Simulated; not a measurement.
**Ir2Pt: one candidate structure**

Aim: relax Ir2Pt from this start, TbCd2 type (P6/mmm, No. 191), and see where it ends.

Computed with an electronic-structure code (DFT PBE, scalar-relativistic, plane waves, PAW, unless a step's input says otherwise).

## (1) The structure to begin with

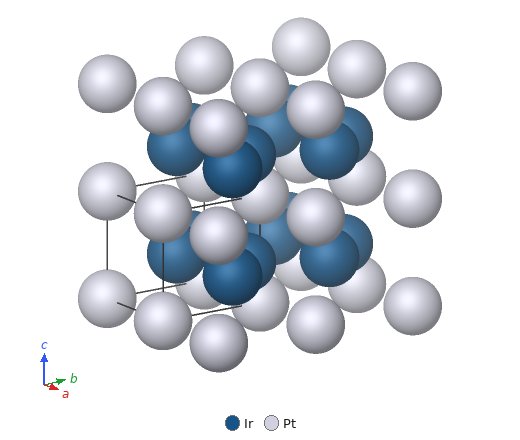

The starting structure, seen slightly off an axis (iridium blue, platinum light grey). 2×2×2 cells are drawn. Atoms on the faces are drawn again on the opposite ones.

As a file:

```cif
data_structure
_symmetry_space_group_name_H-M 'P 1'
_symmetry_Int_Tables_number 1
_cell_length_a 3.9976
_cell_length_b 3.9976
_cell_length_c 2.8118
_cell_angle_alpha 90.000
_cell_angle_beta 90.000
_cell_angle_gamma 120.000
_cell_volume 38.91
loop_
_atom_site_label
_atom_site_type_symbol
_atom_site_fract_x
_atom_site_fract_y
_atom_site_fract_z
_atom_site_occupancy
Ir1 Ir 0.33333 0.66667 0.50000 1
Ir2 Ir 0.66667 0.33333 0.50000 1
Pt1 Pt 0.00000 0.00000 0.00000 1
```

## (2) Quick check of gap, pressure and forces

input.yaml

```yaml
crystal:
  lattice:
    - [3.9975826302, 0.0, 0.0]
    - [-1.9987913152, 3.4620081115, 0.0]
    - [0.0, 0.0, 2.81175651]
  atoms:
    - { symbol: Ir, position: [0.3333333333, 0.6666666667, 0.5] }
    - { symbol: Ir, position: [0.6666666667, 0.3333333333, 0.5] }
    - { symbol: Pt, position: [0.0, 0.0, 0.0] }
basis:
  ecutwfc: 420
kpoints:
  mp_grid: { grid: [6, 6, 6] }
hamiltonian:
  xc: pbe
scf:
  occupations: { method: gaussian, width: 0.1 }
  lower_state_search: "off"
output:
  forces: true
  stress: true
  eigenvalues: true
```

On the command line:

```console
$ dft run input.yaml --threads 1 --pin off --max-ram 2560MiB --backend cpu --events-out ev --progress --plain --runs-dir out
```

The program printed (excerpt; [...] marks lines left out):

```text
Warning: RAYON_NUM_THREADS=1 ignored (pool sized by the plan → 1); use --threads N
[...]
Pseudopotentials: kind: paw
Pseudopotential: Ir, paw, valence charge 17, recommended cutoff 420 eV (normal), Ir.paw
Pseudopotential: Pt, paw, valence charge 18, recommended cutoff 420 eV (normal), Pt.paw
Functional definition: PBE
[...]
Crystal: 3 atoms, lattice volume = 38.914 Å³
Basis set: ecut = 420 eV, 777 PW (Γ), exchange–correlation on 54×54×40 points (8 copies of the dense FFT grid, shifted against one another)
Bands: 32, of which v1, the nominal top of the filled ones, is band 26 counted from 1 (25 counted from 0)
Symmetry: 24 space group operations
Space group: P6/mmm (ITA 191), of the structure as read, at distance tolerance 3.4e-5 Å
k-points: 28 of 216
[...]
SCF iter   1: F=—  HF=-36390.433489 eV  |F-HF|=—  |Δ(HF+E_count)|=         —  Δρ=1.14e-2  dr2=4.81e-2  ethr=1.77e-3  ⟨swp⟩=5.6  Hψ=3323  notcnv=0
[...]
SCF iter   6: F=-36390.429601 eV  HF=-36390.429601 eV  |F-HF|=1.62e-9  |Δ(HF+E_count)|=   2.09e-7  Δρ=8.14e-6  dr2=8.06e-9  ethr=1.92e-10  ⟨swp⟩=7.8  Hψ=3538  notcnv=0
[...]
SCF converged after 6 iterations
Free energy (F): -36390.429601 eV
[...]
E sigma→0 (E₀):  -36390.424029 eV
Entropy (-TS):   -0.011144 eV (-3.715 meV/atom)
Fermi energy:    28.744736 eV
[...]
--- Forces (eV/Å), atoms counted from 1 ---
  atom   1  Ir    -0.00000000     0.00000000     0.00000000
  atom   2  Ir     0.00000000    -0.00000000     0.00000000
  atom   3  Pt     0.00000000    -0.00000000     0.00000000
[...]
--- Stress (GPa, compression-positive) ---
      113.440258      -0.000000       0.000000
       -0.000000     113.440258       0.000000
        0.000000       0.000000      40.079025
  P = ⅓ Tr σ = 88.9865 GPa (889.865 kbar)
--- Band table (eV; the first three rows and the last of 28) ---
[...]
```

It took 1.6 s on 1 thread of Intel Xeon Platinum 8375C at 2.90GHz (Ice Lake), shared host; peak memory 0.37 GiB.

The probe gives pressure 89.0 GPa, largest force 0.00 eV/Å, gap on this mesh none (metal). With stress or forces this large, a rough relaxation on a coarse mesh goes ahead of the careful one.

## (3) A loose first relaxation

input.yaml: that of step 2 with these lines changed.

```diff
@@ -22 +22,6 @@
   eigenvalues: true
+relax:
+  adjacent_minimum: "off"
+  f_tol: 0.04
+  max_steps: 70
+  cell: { stress_tol: 0.4 }
```

On the command line:

```console
$ dft run input.yaml --threads 1 --pin off --max-ram 2560MiB --backend cpu --events-out ev --progress --plain --runs-dir out
```

The program printed:

```text
Warning: RAYON_NUM_THREADS=1 ignored (pool sized by the plan → 1); use --threads N
Engine: dft, x86_64-unknown-linux-gnu
[... 4 set-up lines as earlier in the session ...]
  parameter kappa = 0.804
  parameter beta = 0.06672455060314922
  exchange = pbe_x(kappa = kappa, mu = beta*pi^2/3)
  correlation = pbe_c(beta = beta)
Crystal: 3 atoms, lattice volume = 38.914 Å³
Basis set: ecut = 420 eV, 777 PW (Γ), exchange–correlation on 54×54×40 points (8 copies of the dense FFT grid, shifted against one another)
Bands: 32, of which v1, the nominal top of the filled ones, is band 26 counted from 1 (25 counted from 0)
[... 2 set-up lines as earlier in the session ...]
k-points: 28 of 216
Non-local potential: Ir, projectors of the file, l = 0: 3, l = 1: 2, l = 2: 2, l = 3: 1
Non-local potential: Pt, projectors of the file, l = 0: 3, l = 1: 2, l = 2: 2, l = 3: 1
PAW form: soft (Blöchl's): semilocal exchange-correlation on the pseudo side does not see the compensation charge
PAW one-centre angular grid: Ir, 590 points (default); XC on 64 Gauss nodes
PAW one-centre angular grid: Pt, 590 points (default); XC on 64 Gauss nodes
Initial density: superposition of atomic densities (neutral atoms: chi_scale 0, normalization atom), corrected by the library's trained network
Initial wavefunctions: pseudopotential atomic-orbital guess
Functional: x = pbe(κ = 0.804, μ = 0.2195149727645171), c = pbe(β = 0.06672455060314922)
SCF iter   1: F=—  HF=-36390.433489 eV  |F-HF|=—  |Δ(HF+E_count)|=         —  Δρ=1.14e-2  dr2=4.81e-2  ethr=1.77e-3  ⟨swp⟩=5.6  Hψ=3323  notcnv=0
preconditioner: auto → none  [metal: Δε(μ)=0.064 eV  Ē_g=9.680 eV  σ=0.100 eV  W_gap=0.33  n_scr=8 (ndim 8)  ℏωp=31.5 eV  f_vac=0.000  D(μ)=2.25/eV (n_scr^D=26)  sad-step TF]
SCF iter   2: F=—  HF=-36390.433177 eV  |F-HF|=—  |Δ(HF+E_count)|=   3.12e-4  Δρ=7.56e-3  dr2=3.03e-2  ethr=9.26e-5  ⟨swp⟩=1.0  Hψ=1120  notcnv=0
SCF iter   3: F=—  HF=-36390.429700 eV  |F-HF|=—  |Δ(HF+E_count)|=   3.48e-3  Δρ=1.24e-3  dr2=2.67e-4  ethr=5.82e-5  ⟨swp⟩=1.5  Hψ=903  notcnv=0
SCF iter   4: F=—  HF=-36390.429615 eV  |F-HF|=—  |Δ(HF+E_count)|=   8.46e-5  Δρ=1.98e-4  dr2=1.68e-5  ethr=5.13e-7  ⟨swp⟩=2.0  Hψ=1195  notcnv=0
SCF iter   5: F=—  HF=-36390.429601 eV  |F-HF|=—  |Δ(HF+E_count)|=   1.45e-5  Δρ=4.48e-5  dr2=6.51e-7  ethr=3.23e-8  ⟨swp⟩=2.0  Hψ=1435  notcnv=0
SCF iter   6: F=-36390.429601 eV  HF=-36390.429601 eV  |F-HF|=1.59e-9  |Δ(HF+E_count)|=   2.09e-7  Δρ=8.15e-6  dr2=8.12e-9  ethr=1.92e-10  ⟨swp⟩=7.8  Hψ=3536  notcnv=0
SCF 1 converged in 6 iterations: F = -36390.429601 eV  dr2 = 8.12e-9
relax step   1: F+E_penalty+E_count = -36390.42960050 eV  Δ(F+E_penalty+E_count) = +0.000e0 eV  max|allowed force component| = 4.780e-17 eV/Å  Δτ_max = 0.0000 Å  P = +88.987 GPa  Ω = 38.914 Å³  (6 SCF iters, dr2 threshold 1.00e-7 eV, accepted)
Crystal: 3 atoms, lattice volume = 43.571 Å³
Basis set: ecut = 420 eV, 831 PW (Γ), exchange–correlation on 54×54×40 points (8 copies of the dense FFT grid, shifted against one another)
Initial density: handed on by an earlier stage of this run
Initial wavefunctions: those handed on with the density
iter 1 solved again at ethr=6.71e-4 eV; its pass at ethr=3.10e-3 eV (dr2=3.49e-1 eV) is discarded
SCF iter   1: F=—  HF=-36392.294497 eV  |F-HF|=—  |Δ(HF+E_count)|=         —  Δρ=1.98e-2  dr2=3.50e-1  ethr=6.71e-4  ⟨swp⟩=1.0  Hψ=4139  notcnv=0
preconditioner: auto → Kerker (q_TF=auto, 2.810 Å⁻¹)  [metal: Δε(μ)=0.003 eV  Ē_g=8.489 eV  σ=0.100 eV  W_gap=0.02  n_scr=20 (ndim 8)  ℏωp=29.8 eV  f_vac=0.000  D(μ)=3.12/eV (n_scr^D=32)]
SCF iter   2: F=—  HF=-36392.262642 eV  |F-HF|=—  |Δ(HF+E_count)|=   3.19e-2  Δρ=1.05e-2  dr2=1.06e-1  ethr=6.71e-4  ⟨swp⟩=1.0  Hψ=898  notcnv=0
SCF iter   3: F=—  HF=-36392.248152 eV  |F-HF|=—  |Δ(HF+E_count)|=   1.45e-2  Δρ=1.81e-3  dr2=1.39e-3  ethr=2.03e-4  ⟨swp⟩=1.3  Hψ=909  notcnv=0
SCF iter   4: F=—  HF=-36392.247753 eV  |F-HF|=—  |Δ(HF+E_count)|=   3.99e-4  Δρ=4.39e-4  dr2=1.79e-4  ethr=2.67e-6  ⟨swp⟩=2.2  Hψ=1601  notcnv=0
SCF iter   5: F=—  HF=-36392.247710 eV  |F-HF|=—  |Δ(HF+E_count)|=   4.25e-5  Δρ=1.38e-4  dr2=9.80e-6  ethr=3.45e-7  ⟨swp⟩=1.7  Hψ=942  notcnv=0
SCF iter   6: F=—  HF=-36392.247709 eV  |F-HF|=—  |Δ(HF+E_count)|=   1.11e-6  Δρ=2.70e-5  dr2=3.31e-7  ethr=1.88e-8  ⟨swp⟩=1.9  Hψ=1081  notcnv=0
SCF iter   7: F=-36392.247709 eV  HF=-36392.247709 eV  |F-HF|=5.97e-9  |Δ(HF+E_count)|=   5.30e-8  Δρ=4.61e-6  dr2=1.21e-8  ethr=5.77e-10  ⟨swp⟩=5.4  Hψ=3028  notcnv=0
SCF 2 converged in 7 iterations: F = -36392.247709 eV  dr2 = 1.21e-8
relax step   2: F+E_penalty+E_count = -36392.24770882 eV  Δ(F+E_penalty+E_count) = -1.818e0 eV  max|allowed force component| = 8.943e-17 eV/Å  Δτ_max = 0.0000 Å  P = +25.020 GPa  Ω = 43.571 Å³  energy of the carried Pulay correction = -3.208e-3 eV  (7 SCF iters, dr2 threshold 3.00e-7 eV, accepted)
Crystal: 3 atoms, lattice volume = 45.020 Å³
Basis set: ecut = 420 eV, 915 PW (Γ), exchange–correlation on 54×54×40 points (8 copies of the dense FFT grid, shifted against one another)
iter 1 solved again at ethr=6.09e-5 eV; its pass at ethr=3.10e-3 eV (dr2=3.17e-2 eV) is discarded
SCF iter   1: F=—  HF=-36392.618827 eV  |F-HF|=—  |Δ(HF+E_count)|=         —  Δρ=8.55e-3  dr2=3.28e-2  ethr=6.09e-5  ⟨swp⟩=1.9  Hψ=4284  notcnv=0
preconditioner: auto → none  [metal: Δε(μ)=0.008 eV  Ē_g=8.096 eV  σ=0.100 eV  W_gap=0.05  n_scr=8 (ndim 8)  ℏωp=29.3 eV  f_vac=0.000  D(μ)=5.38/eV (n_scr^D=70)]
SCF iter   2: F=—  HF=-36392.613725 eV  |F-HF|=—  |Δ(HF+E_count)|=   5.10e-3  Δρ=3.46e-3  dr2=6.08e-3  ethr=6.09e-5  ⟨swp⟩=1.0  Hψ=898  notcnv=0
SCF iter   3: F=—  HF=-36392.613137 eV  |F-HF|=—  |Δ(HF+E_count)|=   5.87e-4  Δρ=8.40e-4  dr2=2.77e-4  ethr=1.17e-5  ⟨swp⟩=1.1  Hψ=898  notcnv=0
SCF iter   4: F=—  HF=-36392.613069 eV  |F-HF|=—  |Δ(HF+E_count)|=   6.78e-5  Δρ=9.13e-5  dr2=9.57e-7  ethr=5.32e-7  ⟨swp⟩=2.1  Hψ=1129  notcnv=0
iter 5 did not close the SCF: its close was put off for the readings that it lacked (scf_convergence_deferred on its scf_iter line)
SCF iter   5: F=-36392.613070 eV  HF=-36392.613070 eV  |F-HF|=5.10e-9  |Δ(HF+E_count)|=   7.70e-7  Δρ=1.22e-5  dr2=3.26e-8  ethr=1.84e-9  ⟨swp⟩=2.2  Hψ=1531  notcnv=0
SCF iter   6: F=-36392.613070 eV  HF=-36392.613070 eV  |F-HF|=7.57e-10  |Δ(HF+E_count)|=   4.90e-9  Δρ=2.38e-6  dr2=1.79e-9  ethr=6.28e-11  ⟨swp⟩=2.0  Hψ=2669  notcnv=0
SCF 3 converged in 6 iterations: F = -36392.613070 eV  dr2 = 1.79e-9
relax step   3: F+E_penalty+E_count = -36392.61307018 eV  Δ(F+E_penalty+E_count) = -3.654e-1 eV  max|allowed force component| = 1.234e-17 eV/Å  Δτ_max = 0.0000 Å  P = +8.281 GPa  Ω = 45.020 Å³  energy of the carried Pulay correction = -4.338e-3 eV  (6 SCF iters, dr2 threshold 3.00e-7 eV, accepted)
[... 11 lines left out ...]
relax step   4: F+E_penalty+E_count = -36392.65646036 eV  Δ(F+E_penalty+E_count) = -4.339e-2 eV  max|allowed force component| = 1.187e-16 eV/Å  Δτ_max = 0.0000 Å  P = +1.678 GPa  Ω = 45.802 Å³  energy of the carried Pulay correction = -4.892e-3 eV  (6 SCF iters, dr2 threshold 3.00e-7 eV, accepted)
[... 12 lines left out ...]
relax step   5: F+E_penalty+E_count = -36392.65789694 eV  Δ(F+E_penalty+E_count) = -1.437e-3 eV  max|allowed force component| = 2.159e-17 eV/Å  Δτ_max = 0.0000 Å  P = -0.205 GPa  Ω = 46.071 Å³  energy of the carried Pulay correction = -5.064e-3 eV  (6 SCF iters, dr2 threshold 3.00e-7 eV, accepted)
[... 12 lines left out ...]
relax step   6: F+E_penalty+E_count = -36392.66765955 eV  Δ(F+E_penalty+E_count) = -9.763e-3 eV  max|allowed force component| = 9.252e-18 eV/Å  Δτ_max = 0.0000 Å  P = +0.259 GPa  Ω = 46.071 Å³  stress off target by 5.05e-1 GPa  SCF on the basis re-selected at this cell (its energy is not comparable with the rows above)  (6 SCF iters)
[... 13 lines left out ...]
relax step   7: F+E_penalty+E_count = -36392.66783523 eV  Δ(F+E_penalty+E_count) = -1.757e-4 eV  max|allowed force component| = 4.934e-17 eV/Å  Δτ_max = 0.0000 Å  P = +0.030 GPa  Ω = 46.094 Å³  energy of the carried Pulay correction = -1.900e-5 eV  (6 SCF iters, dr2 threshold 3.00e-7 eV, accepted)
iter 1 solved again at ethr=2.83e-8 eV; its pass at ethr=3.10e-3 eV (dr2=1.47e-5 eV) is discarded
SCF iter   1: F=—  HF=-36392.667869 eV  |F-HF|=—  |Δ(HF+E_count)|=         —  Δρ=5.79e-6  dr2=2.60e-9  ethr=2.83e-8  ⟨swp⟩=3.0  Hψ=5343  notcnv=0
preconditioner: auto → none  [metal: Δε(μ)=0.020 eV  Ē_g=7.874 eV  σ=0.100 eV  W_gap=0.11  n_scr=8 (ndim 8)  ℏωp=28.9 eV  f_vac=0.000  D(μ)=5.86/eV (n_scr^D=70)]
SCF iter   2: F=—  HF=-36392.667861 eV  |F-HF|=—  |Δ(HF+E_count)|=   7.87e-6  Δρ=2.55e-6  dr2=4.52e-10  ethr=5.01e-12  ⟨swp⟩=3.0  Hψ=1716  notcnv=0
iter 3 did not close the SCF: its close was put off for the readings that it lacked (scf_convergence_deferred on its scf_iter line)
SCF iter   3: F=-36392.667861 eV  HF=-36392.667861 eV  |F-HF|=7.28e-12  |Δ(HF+E_count)|=  3.64e-10  Δρ=5.95e-7  dr2=3.63e-11  ethr=1.00e-12  ⟨swp⟩=2.0  Hψ=1212  notcnv=0
iter 4 did not close the SCF: its close was put off for the readings that it lacked (scf_convergence_deferred on its scf_iter line)
SCF iter   4: F=-36392.667861 eV  HF=-36392.667861 eV  |F-HF|=7.28e-12  |Δ(HF+E_count)|=  2.91e-11  Δρ=1.21e-7  dr2=1.42e-12  ethr=1.00e-12  ⟨swp⟩=1.0  Hψ=896  notcnv=0
iter 5 did not close the SCF: its close was put off for the readings that it lacked (scf_convergence_deferred on its scf_iter line)
SCF iter   5: F=-36392.667861 eV  HF=-36392.667861 eV  |F-HF|=7.28e-12  |Δ(HF+E_count)|=  7.28e-12  Δρ=2.43e-8  dr2=1.15e-13  ethr=1.00e-12  ⟨swp⟩=1.0  Hψ=896  notcnv=0
iter 6 did not close the SCF: its close was put off for the readings that it lacked (scf_convergence_deferred on its scf_iter line)
SCF iter   6: F=-36392.667861 eV  HF=-36392.667861 eV  |F-HF|=7.28e-12  |Δ(HF+E_count)|=  7.28e-12  Δρ=3.95e-9  dr2=8.88e-15  ethr=1.00e-12  ⟨swp⟩=1.0  Hψ=896  notcnv=0
SCF iter   7: F=-36392.667861 eV  HF=-36392.667861 eV  |F-HF|=2.18e-11  |Δ(HF+E_count)|=  1.46e-11  Δρ=5.65e-10  dr2=1.46e-16  ethr=1.00e-12  ⟨swp⟩=1.0  Hψ=1904  notcnv=0
SCF 8 converged in 7 iterations: F = -36392.667861 eV  dr2 = 1.46e-16
relax step   8: F+E_penalty+E_count = -36392.66786118 eV  Δ(F+E_penalty+E_count) = -2.595e-5 eV  max|allowed force component| = 4.009e-17 eV/Å  Δτ_max = 0.0000 Å  P = +0.029 GPa  Ω = 46.094 Å³  stress off target by 3.85e-2 GPa  SCF on the basis re-selected at this cell (its energy is not comparable with the rows above)  (7 SCF iters)
basis re-selected at this cell: Δ(F+E_penalty+E_count) = -2.595e-5 eV, ΔP = -0.001 GPa vs the last step (what re-selecting the basis moved, of the pressure what is left beyond the Pulay correction that the steps carried, after the strain that the cell walked since its last selection, with what the two solves' SCF thresholds leave and, on support functions, any second-order correction that the steps lacked; it is no measure of the basis error at this ecutwfc). This SCF's stress stands 3.85e-2 GPa from its target on what of the cell is left free (relax.cell.stress_tol is 4.00e-1 GPa) and its largest allowed force component is 4.01e-17 eV/Å (relax.f_tol is 4.00e-2 eV/Å): within both
SCF converged after 7 iterations
Free energy (F): -36392.667861 eV
Harris-Foulkes:  -36392.667861 eV  (|F-HF|=2.18e-11)
Internal energy: -36392.638562 eV  (E = F + TS)
E sigma→0 (E₀):  -36392.653212 eV
Entropy (-TS):   -0.029299 eV (-9.766 meV/atom)
Fermi energy:    23.122536 eV
--- Per-component energies (eV) ---
  E_band       = -375.527873
  E_kinetic    = 1880.951735
  E_local      = -3838.012840  (includes V_loc(G=0)·N_el)
  E_nonlocal   = 346.082483
  E_hartree    = 1444.373644
  E_xc         = -796.205506
  E_vxc        = -900.977079  (∫ρ·V_xc dr)
  E_paw        = -27900.903336  (= ΣΔE_a)
  E_vpaw       = -752.319789  (= ΣTr[D̂ρ^β])
  E_aug_tail   = 0.000328  (compensation charges beyond the density's cutoff)
  E_ewald      = -7528.925071
  E_smearing   = -0.029299  (= −TS)
  E_closure    = 0.000000  (closes the sum)
  Σ components = -36392.667861   (vs F -36392.667861, Δ=0.00e0)
--- Forces (eV/Å), atoms counted from 1 ---
  atom   1  Ir     0.00000000    -0.00000000     0.00000000
  atom   2  Ir    -0.00000000     0.00000000     0.00000000
  atom   3  Pt     0.00000000     0.00000000     0.00000000
  max |Σ_I F_I| component: 4.63e-18 eV/Å
--- Stress (GPa, compression-positive) ---
        0.038539      -0.000000       0.000000
       -0.000000       0.038539       0.000000
        0.000000       0.000000       0.009364
  P = ⅓ Tr σ = 0.0288 GPa (0.288 kbar)
--- Band table (eV; the first three rows and the last of 28) ---
  k-point 0: bands = ["-75.4197", "-69.3853", "-69.3028", "-29.6570", "-29.6570", "-29.4957", "-26.6028", "-26.6028", "-26.0508", "-26.0508", "-25.9059", "-25.7924", "12.9270", "16.6002", "18.7820", "18.7820", "18.9519", "18.9960", "18.9960", "19.3783", "20.1337", "20.1337", "20.7079", "20.7079", "21.2015", "21.2015", "23.9980", "23.9980", "28.5176", "30.4779", "31.0639", "31.0639"]
  k-point 1: bands = ["-75.4167", "-69.3810", "-69.2986", "-29.6498", "-29.6498", "-29.5618", "-26.5935", "-26.5935", "-26.0450", "-26.0450", "-25.9965", "-25.8761", "13.6344", "17.3081", "18.1733", "18.1733", "18.3496", "18.3496", "20.0334", "20.0334", "20.0599", "20.0884", "20.9687", "20.9687", "21.6977", "21.6977", "23.6137", "23.6137", "28.2537", "30.6063", "31.5298", "31.5298"]
  k-point 2: bands = ["-75.4107", "-69.3723", "-69.2903", "-29.6926", "-29.6351", "-29.6351", "-26.5748", "-26.5748", "-26.1747", "-26.0411", "-26.0335", "-26.0335", "15.3488", "17.1746", "17.1746", "17.4452", "17.4452", "18.4940", "20.1159", "20.1159", "20.8668", "20.8668", "22.1941", "22.3084", "22.3084", "22.9352", "23.3690", "23.3690", "27.7041", "30.4124", "30.9028", "32.1330"]
  k-point 27: bands = ["-75.4077", "-69.3272", "-69.3272", "-29.7615", "-29.6303", "-29.6303", "-26.6211", "-26.2992", "-26.2992", "-26.1898", "-26.1898", "-25.9628", "16.2282", "17.3583", "17.3583", "17.6925", "18.5831", "18.5831", "19.2950", "19.2950", "19.9782", "19.9782", "21.8346", "22.8301", "24.2499", "24.3373", "24.4925", "24.4925", "27.7675", "27.7675", "28.5287", "29.1644"]
--- Relaxed structure (6 steps of the walk, 6 accepted, 2 SCFs on fresh bases) ---
  F+E_penalty+E_count = -36392.66786118 eV   max|allowed force component| = 4.009e-17 eV/Å   (the final SCF, on the basis selected at the relaxed cell)
  cell:  # Å, volume = 46.0937 Å³
    - [4.39199909580713, 6.34314037430928e-11, 0.0]
    - [-2.1959995479584986, 3.803582790335544, 0.0]
    - [0.0, 0.0, 2.7592231753721093]
  atoms:
    - { symbol: Ir, position: [0.33333333333333337, 0.6666666666666666, 0.5] }
    - { symbol: Ir, position: [0.6666666666666667, 0.3333333333333333, 0.5] }
    - { symbol: Pt, position: [1.1130776018052691e-34, 4.0612144357813485e-35, 0.0] }
```

Run time: 17 s. Hardware: 1 thread of Intel Xeon Platinum 8375C at 2.90GHz (Ice Lake), shared host; peak memory 0.4 GiB.

Relaxation path:

| step | E - E(step 1) (eV/cell) | largest force component (eV/Å) | pressure (GPa) | volume (Å³) |
| --- | --- | --- | --- | --- |
| 1 | 0.0000 | 0.0000 | 88.99 | 38.91 |
| 2 | -1.8181 | 0.0000 | 25.02 | 43.57 |
| 3 | -2.1835 | 0.0000 | 8.28 | 45.02 |
| 4 | -2.2269 | 0.0000 | 1.68 | 45.80 |
| 5 | -2.2283 | 0.0000 | -0.20 | 46.07 |
| 6 | -2.2381 | 0.0000 | 0.26 | 46.07 |
| 7 | -2.2382 | 0.0000 | 0.03 | 46.09 |
| 8 | -2.2383 | 0.0000 | 0.03 | 46.09 |

Step 1 is the start. Steps 6, 8 each repeat the geometry before them on a plane-wave basis chosen anew, so the energy can jump there without any move.

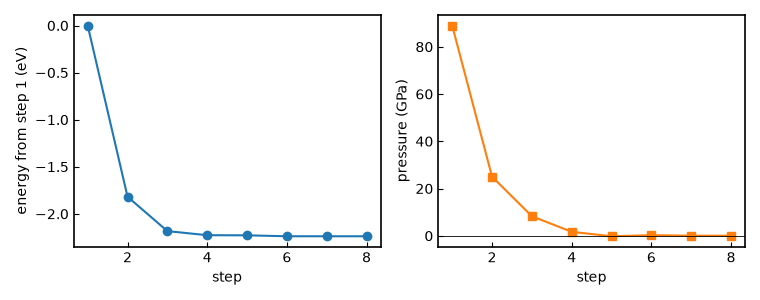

Energy and pressure along the relaxation.

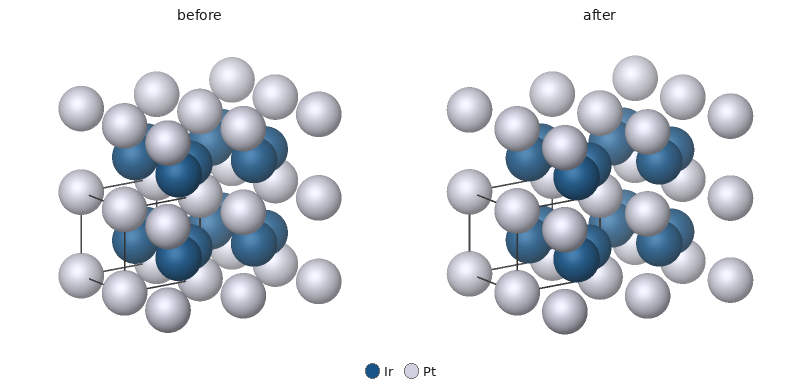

Before and after, at one scale.

|  | before | after | change |
| --- | --- | --- | --- |
| a (Å) | 3.998 | 4.392 | +9.9 % |
| b (Å) | 3.998 | 4.392 | +9.9 % |
| c (Å) | 2.812 | 2.759 | -1.9 % |
| volume (Å³/atom) | 12.97 | 15.36 | +18.5 % |
| shortest distance (Å) | 2.308 | 2.536 | +9.9 % |
| space group (0.01 Å) | P6/mmm | P6/mmm | same |

The run keeps the 24 symmetry operations of the start, so it could not have lowered the symmetry.

(Part 1 of 2 ends here.)
